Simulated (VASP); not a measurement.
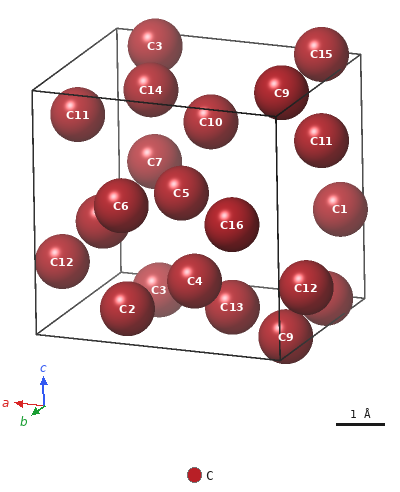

The input geometry (spheres-only view of the cell of the calculation, seen at an oblique angle; atoms are numbered from 1 in the order of the input).

## Molecular dynamics, with input and output: C (part 1 of 7)

The run: molecular dynamics of C (disordered cell, 16 atoms in the cell). Method and program: Kohn-Sham DFT of a periodic cell, PBE, VASP PAW PBE potentials, recommended, no spin polarisation (VASP 6.6.1).

It belongs to a series of runs on one base structure; here: Langevin dynamics at 6000 K from the last frame before.

OSZICAR
```
N       E                     dE             d eps       ncg     rms          rms(c)
DAV:   1     0.208814823548E+03    0.20881E+03   -0.30910E+04    92   0.128E+03
DAV:   2    -0.931727112159E+02   -0.30199E+03   -0.28134E+03   106   0.248E+02
DAV:   3    -0.116061100358E+03   -0.22888E+02   -0.21882E+02   112   0.619E+01
DAV:   4    -0.116878819500E+03   -0.81772E+00   -0.80360E+00   112   0.117E+01
DAV:   5    -0.116924004801E+03   -0.45185E-01   -0.45134E-01   136   0.237E+00    0.139E+01
RMM:   6    -0.113417609095E+03    0.35064E+01   -0.56924E+00    93   0.808E+00    0.798E+00
RMM:   7    -0.112688991267E+03    0.72862E+00   -0.13863E+00    92   0.493E+00    0.469E+00
RMM:   8    -0.112485889829E+03    0.20310E+00   -0.10185E+00    95   0.397E+00    0.150E+00
RMM:   9    -0.112496569437E+03   -0.10680E-01   -0.20660E-01   104   0.193E+00    0.827E-01
RMM:  10    -0.112496848515E+03   -0.27908E-03   -0.33987E-02   104   0.803E-01    0.293E-01
RMM:  11    -0.112497442160E+03   -0.59364E-03   -0.86966E-03   108   0.384E-01    0.791E-02
RMM:  12    -0.112497624901E+03   -0.18274E-03   -0.21749E-03   119   0.173E-01    0.612E-02
RMM:  13    -0.112497653621E+03   -0.28720E-04   -0.27984E-04   117   0.583E-02    0.395E-02
RMM:  14    -0.112497678027E+03   -0.24406E-04   -0.48706E-05    85   0.276E-02    0.100E-02
RMM:  15    -0.112497677924E+03    0.10302E-06   -0.13708E-05    64   0.120E-02
      1 T=  6078. E= -.99928123E+02 F= -.11249768E+03 E0= -.11033503E+03  EK= 0.12570E+02 SP= 0.00E+00 SK= 0.00E+00
       N       E                     dE             d eps       ncg     rms          rms(c)
DAV:   1    -0.112962225852E+03   -0.46455E+00   -0.19462E+02    92   0.691E+01    0.385E+00
RMM:   2    -0.113129133201E+03   -0.16691E+00   -0.42424E+00    92   0.103E+01    0.190E+00
RMM:   3    -0.113150729466E+03   -0.21596E-01   -0.74133E-01   106   0.410E+00    0.128E+00
RMM:   4    -0.113144832414E+03    0.58971E-02   -0.15263E-01   109   0.179E+00    0.701E-01
RMM:   5    -0.113143578603E+03    0.12538E-02   -0.28496E-02   106   0.769E-01    0.270E-01
RMM:   6    -0.113143898828E+03   -0.32022E-03   -0.70339E-03   116   0.360E-01    0.119E-01
RMM:   7    -0.113143982065E+03   -0.83237E-04   -0.14591E-03   114   0.145E-01    0.551E-02
RMM:   8    -0.113143988916E+03   -0.68507E-05   -0.23270E-04   109   0.533E-02    0.174E-02
RMM:   9    -0.113143991107E+03   -0.21916E-05   -0.41116E-05    72   0.208E-02
      2 T=  7232. E= -.98186960E+02 F= -.11314399E+03 E0= -.11100139E+03  EK= 0.14957E+02 SP= 0.00E+00 SK= 0.00E+00
       N       E                     dE             d eps       ncg     rms          rms(c)
DAV:   1    -0.112088372474E+03    0.10556E+01   -0.62837E+01    92   0.459E+01    0.300E+00
RMM:   2    -0.112243759227E+03   -0.15539E+00   -0.23818E+00    92   0.788E+00    0.135E+00
RMM:   3    -0.112259756341E+03   -0.15997E-01   -0.33161E-01   102   0.304E+00    0.892E-01
RMM:   4    -0.112262148448E+03   -0.23921E-02   -0.82801E-02   108   0.134E+00    0.654E-01
RMM:   5    -0.112262285031E+03   -0.13658E-03   -0.16219E-02   106   0.598E-01    0.352E-01
RMM:   6    -0.112262433656E+03   -0.14863E-03   -0.42978E-03   107   0.288E-01    0.920E-02
RMM:   7    -0.112262563817E+03   -0.13016E-03   -0.12339E-03   122   0.132E-01    0.348E-02
RMM:   8    -0.112262571424E+03   -0.76076E-05   -0.13001E-04   102   0.403E-02    0.199E-02
RMM:   9    -0.112262574740E+03   -0.33155E-05   -0.25861E-05    59   0.174E-02
      3 T=  7462. E= -.96830792E+02 F= -.11226257E+03 E0= -.11014374E+03  EK= 0.15432E+02 SP= 0.00E+00 SK= 0.00E+00
       N       E                     dE             d eps       ncg     rms          rms(c)
DAV:   1    -0.110350082808E+03    0.19125E+01   -0.58125E+01    92   0.424E+01    0.257E+00
RMM:   2    -0.110482647882E+03   -0.13257E+00   -0.19829E+00    92   0.720E+00    0.111E+00
RMM:   3    -0.110500500584E+03   -0.17853E-01   -0.28836E-01   102   0.285E+00    0.754E-01
RMM:   4    -0.110504321956E+03   -0.38214E-02   -0.81220E-02   109   0.133E+00    0.646E-01
RMM:   5    -0.110505294843E+03   -0.97289E-03   -0.15976E-02   111   0.556E-01    0.389E-01
RMM:   6    -0.110505330151E+03   -0.35308E-04   -0.28303E-03   102   0.237E-01    0.709E-02
RMM:   7    -0.110505381729E+03   -0.51578E-04   -0.10259E-03   115   0.125E-01    0.449E-02
RMM:   8    -0.110505387821E+03   -0.60921E-05   -0.16101E-04   108   0.477E-02    0.217E-02
RMM:   9    -0.110505388996E+03   -0.11753E-05   -0.29507E-05    63   0.194E-02
      4 T=  6698. E= -.96653579E+02 F= -.11050539E+03 E0= -.10842927E+03  EK= 0.13852E+02 SP= 0.00E+00 SK= 0.00E+00
       N       E                     dE             d eps       ncg     rms          rms(c)
DAV:   1    -0.111431493189E+03   -0.92611E+00   -0.58055E+01    92   0.425E+01    0.302E+00
RMM:   2    -0.111506202823E+03   -0.74710E-01   -0.21035E+00    92   0.732E+00    0.146E+00
RMM:   3    -0.111510320508E+03   -0.41177E-02   -0.33672E-01   105   0.292E+00    0.111E+00
RMM:   4    -0.111506824282E+03    0.34962E-02   -0.70869E-02   104   0.130E+00    0.835E-01
RMM:   5    -0.111505811362E+03    0.10129E-02   -0.16056E-02   104   0.618E-01    0.353E-01
RMM:   6    -0.111505965969E+03   -0.15461E-03   -0.53275E-03   106   0.340E-01    0.932E-02
RMM:   7    -0.111506050133E+03   -0.84164E-04   -0.11698E-03   113   0.149E-01    0.536E-02
RMM:   8    -0.111506067697E+03   -0.17564E-04   -0.20924E-04   108   0.561E-02    0.236E-02
RMM:   9    -0.111506070244E+03   -0.25469E-05   -0.28789E-05    65   0.203E-02
      5 T=  6896. E= -.97244491E+02 F= -.11150607E+03 E0= -.10952224E+03  EK= 0.14262E+02 SP= 0.00E+00 SK= 0.00E+00
       N       E                     dE             d eps       ncg     rms          rms(c)
DAV:   1    -0.113404495317E+03   -0.18984E+01   -0.57806E+01    92   0.441E+01    0.310E+00
RMM:   2    -0.113585602562E+03   -0.18111E+00   -0.26014E+00    92   0.830E+00    0.135E+00
RMM:   3    -0.113597750902E+03   -0.12148E-01   -0.37774E-01   101   0.322E+00    0.104E+00
RMM:   4    -0.113601103720E+03   -0.33528E-02   -0.91449E-02   107   0.143E+00    0.910E-01
RMM:   5    -0.113601080485E+03    0.23235E-04   -0.17474E-02   102   0.627E-01    0.318E-01
RMM:   6    -0.113600998917E+03    0.81568E-04   -0.47862E-03   102   0.326E-01    0.103E-01
RMM:   7    -0.113601094283E+03   -0.95366E-04   -0.13398E-03   117   0.152E-01    0.470E-02
RMM:   8    -0.113601106792E+03   -0.12509E-04   -0.24151E-04   112   0.584E-02    0.272E-02
RMM:   9    -0.113601108519E+03   -0.17271E-05   -0.32263E-05    67   0.212E-02
      6 T=  6842. E= -.99450339E+02 F= -.11360111E+03 E0= -.11166729E+03  EK= 0.14151E+02 SP= 0.00E+00 SK= 0.00E+00
       N       E                     dE             d eps       ncg     rms          rms(c)
DAV:   1    -0.113084297011E+03    0.51681E+00   -0.54750E+01    92   0.415E+01    0.324E+00
RMM:   2    -0.113204667259E+03   -0.12037E+00   -0.24668E+00    92   0.826E+00    0.139E+00
RMM:   3    -0.113218198368E+03   -0.13531E-01   -0.36437E-01   103   0.318E+00    0.900E-01
RMM:   4    -0.113220261992E+03   -0.20636E-02   -0.84280E-02   105   0.141E+00    0.688E-01
RMM:   5    -0.113221263230E+03   -0.10012E-02   -0.20161E-02   110   0.636E-01    0.359E-01
RMM:   6    -0.113221504585E+03   -0.24135E-03   -0.41448E-03   106   0.285E-01    0.852E-02
RMM:   7    -0.113221586547E+03   -0.81962E-04   -0.10769E-03   113   0.134E-01    0.365E-02
RMM:   8    -0.113221603046E+03   -0.16499E-04   -0.22352E-04   103   0.541E-02    0.205E-02
RMM:   9    -0.113221605932E+03   -0.28862E-05   -0.27094E-05    63   0.192E-02
      7 T=  5803. E= -.10122040E+03 F= -.11322161E+03 E0= -.11135475E+03  EK= 0.12001E+02 SP= 0.00E+00 SK= 0.00E+00
       N       E                     dE             d eps       ncg     rms          rms(c)
DAV:   1    -0.113601946867E+03   -0.38034E+00   -0.47307E+01    92   0.387E+01    0.281E+00
RMM:   2    -0.113679840127E+03   -0.77893E-01   -0.21062E+00    92   0.754E+00    0.142E+00
RMM:   3    -0.113681688521E+03   -0.18484E-02   -0.31784E-01   101   0.298E+00    0.917E-01
RMM:   4    -0.113680600683E+03    0.10878E-02   -0.83313E-02   104   0.139E+00    0.595E-01
RMM:   5    -0.113681095919E+03   -0.49524E-03   -0.18008E-02   106   0.622E-01    0.242E-01
RMM:   6    -0.113681378103E+03   -0.28218E-03   -0.43572E-03   112   0.291E-01    0.810E-02
RMM:   7    -0.113681450152E+03   -0.72050E-04   -0.90188E-04   117   0.118E-01    0.340E-02
RMM:   8    -0.113681455660E+03   -0.55078E-05   -0.96051E-05    91   0.369E-02
      8 T=  5092. E= -.10315018E+03 F= -.11368146E+03 E0= -.11186969E+03  EK= 0.10531E+02 SP= 0.00E+00 SK= 0.00E+00
       N       E                     dE             d eps       ncg     rms          rms(c)
DAV:   1    -0.114751670198E+03   -0.10702E+01   -0.43320E+01   104   0.356E+01    0.220E+00
RMM:   2    -0.114843320261E+03   -0.91650E-01   -0.17604E+00    92   0.688E+00    0.108E+00
RMM:   3    -0.114857968907E+03   -0.14649E-01   -0.26731E-01   104   0.265E+00    0.710E-01
RMM:   4    -0.114860856837E+03   -0.28879E-02   -0.63061E-02   110   0.116E+00    0.466E-01
RMM:   5    -0.114861481045E+03   -0.62421E-03   -0.92483E-03   106   0.451E-01    0.198E-01
RMM:   6    -0.114861663426E+03   -0.18238E-03   -0.24329E-03   112   0.211E-01    0.426E-02
RMM:   7    -0.114861698295E+03   -0.34869E-04   -0.48606E-04   108   0.888E-02    0.239E-02
RMM:   8    -0.114861704827E+03   -0.65315E-05   -0.82164E-05    81   0.333E-02
      9 T=  4881. E= -.10476608E+03 F= -.11486170E+03 E0= -.11310831E+03  EK= 0.10096E+02 SP= 0.00E+00 SK= 0.00E+00
       N       E                     dE             d eps       ncg     rms          rms(c)
DAV:   1    -0.115642921902E+03   -0.78122E+00   -0.34941E+01    92   0.332E+01    0.213E+00
RMM:   2    -0.115729319178E+03   -0.86397E-01   -0.14837E+00    92   0.632E+00    0.962E-01
RMM:   3    -0.115740923010E+03   -0.11604E-01   -0.20432E-01   102   0.242E+00    0.631E-01
RMM:   4    -0.115742720167E+03   -0.17972E-02   -0.49736E-02   108   0.106E+00    0.441E-01
RMM:   5    -0.115743056212E+03   -0.33604E-03   -0.85053E-03   109   0.425E-01    0.173E-01
RMM:   6    -0.115743161301E+03   -0.10509E-03   -0.16598E-03   108   0.182E-01    0.342E-02
RMM:   7    -0.115743203676E+03   -0.42375E-04   -0.43222E-04   111   0.843E-02    0.218E-02
RMM:   8    -0.115743209554E+03   -0.58779E-05   -0.70172E-05    74   0.305E-02
     10 T=  4823. E= -.10576861E+03 F= -.11574321E+03 E0= -.11402115E+03  EK= 0.99746E+01 SP= 0.00E+00 SK= 0.00E+00
       N       E                     dE             d eps       ncg     rms          rms(c)
DAV:   1    -0.115584912701E+03    0.15829E+00   -0.41023E+01    92   0.353E+01    0.221E+00
RMM:   2    -0.115696462645E+03   -0.11155E+00   -0.15813E+00    92   0.653E+00    0.912E-01
RMM:   3    -0.115708856308E+03   -0.12394E-01   -0.21311E-01   102   0.248E+00    0.676E-01
RMM:   4    -0.115711505183E+03   -0.26489E-02   -0.50346E-02   110   0.106E+00    0.553E-01
RMM:   5    -0.115711588639E+03   -0.83455E-04   -0.71649E-03   102   0.412E-01    0.192E-01
RMM:   6    -0.115711674800E+03   -0.86162E-04   -0.24594E-03   103   0.221E-01    0.603E-02
RMM:   7    -0.115711713837E+03   -0.39037E-04   -0.65185E-04   119   0.995E-02    0.274E-02
RMM:   8    -0.115711717669E+03   -0.38318E-05   -0.81931E-05    83   0.353E-02
     11 T=  5210. E= -.10493622E+03 F= -.11571172E+03 E0= -.11402141E+03  EK= 0.10776E+02 SP= 0.00E+00 SK= 0.00E+00
       N       E                     dE             d eps       ncg     rms          rms(c)
DAV:   1    -0.115805819377E+03   -0.94106E-01   -0.42478E+01    92   0.358E+01    0.283E+00
RMM:   2    -0.115881416180E+03   -0.75597E-01   -0.19613E+00    92   0.707E+00    0.120E+00
RMM:   3    -0.115889245908E+03   -0.78297E-02   -0.27327E-01   101   0.277E+00    0.938E-01
RMM:   4    -0.115890277339E+03   -0.10314E-02   -0.72297E-02   110   0.123E+00    0.770E-01
RMM:   5    -0.115889785913E+03    0.49143E-03   -0.99010E-03   100   0.492E-01    0.255E-01
RMM:   6    -0.115889819261E+03   -0.33348E-04   -0.38353E-03   106   0.274E-01    0.494E-02
RMM:   7    -0.115889898324E+03   -0.79064E-04   -0.97702E-04   117   0.125E-01    0.323E-02
RMM:   8    -0.115889902139E+03   -0.38150E-05   -0.12291E-04    99   0.437E-02    0.217E-02
RMM:   9    -0.115889904266E+03   -0.21262E-05   -0.22167E-05    63   0.183E-02
     12 T=  6194. E= -.10307942E+03 F= -.11588990E+03 E0= -.11421042E+03  EK= 0.12810E+02 SP= 0.00E+00 SK= 0.00E+00
       N       E                     dE             d eps       ncg     rms          rms(c)
DAV:   1    -0.116251221532E+03   -0.36132E+00   -0.42442E+01    92   0.375E+01    0.294E+00
RMM:   2    -0.116437194002E+03   -0.18597E+00   -0.24561E+00    92   0.810E+00    0.993E-01
RMM:   3    -0.116462496097E+03   -0.25302E-01   -0.32545E-01   100   0.310E+00    0.851E-01
RMM:   4    -0.116468630311E+03   -0.61342E-02   -0.84293E-02   111   0.135E+00    0.852E-01
RMM:   5    -0.116468798665E+03   -0.16835E-03   -0.12063E-02   105   0.531E-01    0.272E-01
RMM:   6    -0.116468794232E+03    0.44326E-05   -0.36973E-03    98   0.280E-01    0.155E-01
RMM:   7    -0.116468877759E+03   -0.83527E-04   -0.11442E-03   122   0.136E-01    0.598E-02
RMM:   8    -0.116468881045E+03   -0.32854E-05   -0.15918E-04    97   0.441E-02    0.265E-02
RMM:   9    -0.116468882427E+03   -0.13825E-05   -0.27312E-05    59   0.186E-02
     13 T=  6950. E= -.10209483E+03 F= -.11646888E+03 E0= -.11476140E+03  EK= 0.14374E+02 SP= 0.00E+00 SK= 0.00E+00
       N       E                     dE             d eps       ncg     rms          rms(c)
DAV:   1    -0.116619290673E+03   -0.15041E+00   -0.51533E+01   104   0.411E+01    0.330E+00
RMM:   2    -0.116815796471E+03   -0.19651E+00   -0.29484E+00    93   0.860E+00    0.112E+00
RMM:   3    -0.116854680259E+03   -0.38884E-01   -0.48970E-01   106   0.344E+00    0.793E-01
RMM:   4    -0.116860966859E+03   -0.62866E-02   -0.10167E-01   111   0.144E+00    0.754E-01
RMM:   5    -0.116861383294E+03   -0.41643E-03   -0.14414E-02   108   0.553E-01    0.415E-01
RMM:   6    -0.116861394131E+03   -0.10838E-04   -0.44435E-03    98   0.299E-01    0.660E-02
RMM:   7    -0.116861506218E+03   -0.11209E-03   -0.13670E-03   121   0.139E-01    0.372E-02
RMM:   8    -0.116861503431E+03    0.27863E-05   -0.13152E-04    99   0.415E-02    0.179E-02
RMM:   9    -0.116861506726E+03   -0.32952E-05   -0.26512E-05    63   0.182E-02
     14 T=  7008. E= -.10236755E+03 F= -.11686151E+03 E0= -.11515862E+03  EK= 0.14494E+02 SP= 0.00E+00 SK= 0.00E+00
       N       E                     dE             d eps       ncg     rms          rms(c)
DAV:   1    -0.116895574832E+03   -0.34071E-01   -0.45831E+01    92   0.390E+01    0.295E+00
RMM:   2    -0.117114766763E+03   -0.21919E+00   -0.26340E+00    92   0.834E+00    0.998E-01
RMM:   3    -0.117145441485E+03   -0.30675E-01   -0.40790E-01   103   0.327E+00    0.789E-01
RMM:   4    -0.117151679239E+03   -0.62378E-02   -0.93465E-02   110   0.140E+00    0.780E-01
RMM:   5    -0.117151686309E+03   -0.70691E-05   -0.13697E-02   103   0.562E-01    0.282E-01
RMM:   6    -0.117151656286E+03    0.30022E-04   -0.50703E-03   102   0.318E-01    0.118E-01
RMM:   7    -0.117151715129E+03   -0.58843E-04   -0.15816E-03   114   0.155E-01    0.466E-02
RMM:   8    -0.117151728670E+03   -0.13541E-04   -0.30535E-04   112   0.624E-02    0.237E-02
RMM:   9    -0.117151729436E+03   -0.76645E-06   -0.48049E-05    66   0.214E-02
     15 T=  6677. E= -.10334244E+03 F= -.11715173E+03 E0= -.11545640E+03  EK= 0.13809E+02 SP= 0.00E+00 SK= 0.00E+00
       N       E                     dE             d eps       ncg     rms          rms(c)
DAV:   1    -0.116976885462E+03    0.17484E+00   -0.47669E+01   104   0.389E+01    0.280E+00
RMM:   2    -0.117089637172E+03   -0.11275E+00   -0.24174E+00    93   0.779E+00    0.116E+00
RMM:   3    -0.117115720547E+03   -0.26083E-01   -0.40654E-01   107   0.311E+00    0.914E-01
RMM:   4    -0.117116980973E+03   -0.12604E-02   -0.67210E-02   109   0.123E+00    0.638E-01
RMM:   5    -0.117116474995E+03    0.50598E-03   -0.15693E-02    99   0.592E-01    0.191E-01
RMM:   6    -0.117116816553E+03   -0.34156E-03   -0.48416E-03   111   0.293E-01    0.707E-02
RMM:   7    -0.117116893712E+03   -0.77159E-04   -0.96172E-04   114   0.120E-01    0.399E-02
RMM:   8    -0.117116902813E+03   -0.91013E-05   -0.11762E-04    86   0.374E-02    0.172E-02
RMM:   9    -0.117116904610E+03   -0.17967E-05   -0.18514E-05    61   0.147E-02
     16 T=  6284. E= -.10412093E+03 F= -.11711690E+03 E0= -.11543455E+03  EK= 0.12996E+02 SP= 0.00E+00 SK= 0.00E+00
       N       E                     dE             d eps       ncg     rms          rms(c)
DAV:   1    -0.116695696370E+03    0.42121E+00   -0.48500E+01    92   0.383E+01    0.259E+00
RMM:   2    -0.116791185881E+03   -0.95490E-01   -0.19109E+00    92   0.706E+00    0.114E+00
RMM:   3    -0.116806989660E+03   -0.15804E-01   -0.31745E-01   105   0.278E+00    0.815E-01
RMM:   4    -0.116806216266E+03    0.77339E-03   -0.57396E-02   106   0.114E+00    0.580E-01
RMM:   5    -0.116805612432E+03    0.60383E-03   -0.13267E-02   104   0.537E-01    0.201E-01
RMM:   6    -0.116805888401E+03   -0.27597E-03   -0.40750E-03   113   0.273E-01    0.673E-02
RMM:   7    -0.116805954682E+03   -0.66281E-04   -0.79675E-04   111   0.114E-01    0.396E-02
RMM:   8    -0.116805964633E+03   -0.99506E-05   -0.13297E-04    96   0.438E-02    0.155E-02
RMM:   9    -0.116805968095E+03   -0.34619E-05   -0.30394E-05    65   0.183E-02
     17 T=  5984. E= -.10442946E+03 F= -.11680597E+03 E0= -.11509660E+03  EK= 0.12377E+02 SP= 0.00E+00 SK= 0.00E+00
       N       E                     dE             d eps       ncg     rms          rms(c)
DAV:   1    -0.116037256506E+03    0.76871E+00   -0.37451E+01    92   0.343E+01    0.224E+00
```

Run time: the PBE dynamics run behind this (16 atoms in its input) needed 4.4 min of wall time on one MPI rank of AMD EPYC 9R45 (Zen 5). Command: `mpirun -np 1 vasp_std > vasp.out`. The host was shared with other jobs.
